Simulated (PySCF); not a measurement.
Input

```
{"job": {"kind": "nmr", "xc": "PBE0", "basis": "pcSseg-1"}, "charge": 0, "multiplicity": 1}
C     -1.060647     1.304411    -1.283410
Si    -0.861416     0.306811     0.326012
C     -1.685913    -1.400698     0.194459
C     -1.463427     1.289347     1.838784
O      0.744769     0.072378     0.592674
Si     2.168753    -0.549938     0.167833
N      2.745106     0.279085    -1.221483
C      1.965942    -2.315829    -0.423513
N      1.848407    -3.404473    -0.758852
H     -0.621916     0.775766    -2.124813
H     -0.569823     2.271229    -1.213090
H     -2.105814     1.484956    -1.514419
H     -1.584550    -1.958321     1.121116
H     -2.745202    -1.323574    -0.027874
H     -1.223894    -1.993694    -0.589851
H     -2.527807     1.489935     1.772954
H     -0.952513     2.244209     1.920505
H     -1.286506     0.743435     2.760264
H      2.948335    -0.542623     1.404712
H      2.684623     1.283908    -1.248919
H      3.574571    -0.039376    -1.693561
```

Command:

```sh
OMP_NUM_THREADS=1 python probes_run.py task.json out
```

Geometry: GFN2-xTB.

All numbers below come from PySCF 2.14.0, PBE0/pcSseg-1, SCF density, gas phase, non-relativistic.

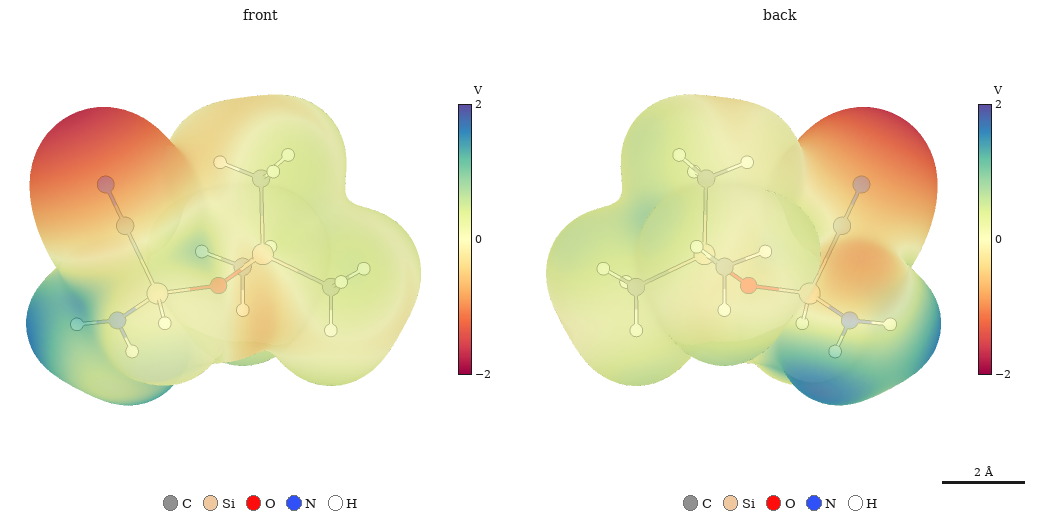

C₄H₁₂N₂OSi₂. The electrostatic potential painted on the density surface at 0.001 e/bohr³, seen from the front and from behind; the colour scale runs from red (negative) to blue (positive).

Question: Where is the surface potential most negative and most positive?

Answer: The most negative region (about −1.6 V) lies over N9, the most positive (about +1.6 V) over H20 and H21. N9 is a likely acceptor of a hydrogen bond.

Question: What dipole moment does the calculation give?

Answer: Its dipole moment is 4.01 D.

Time and hardware: the PBE0/pcSseg-1 NMR shielding run behind this (21 atoms in its input) took 3.1 min of wall time on one thread of Intel Xeon at 2.5 GHz, with a peak memory of 1.1 GiB. The host was shared with other jobs, which can slow a run.
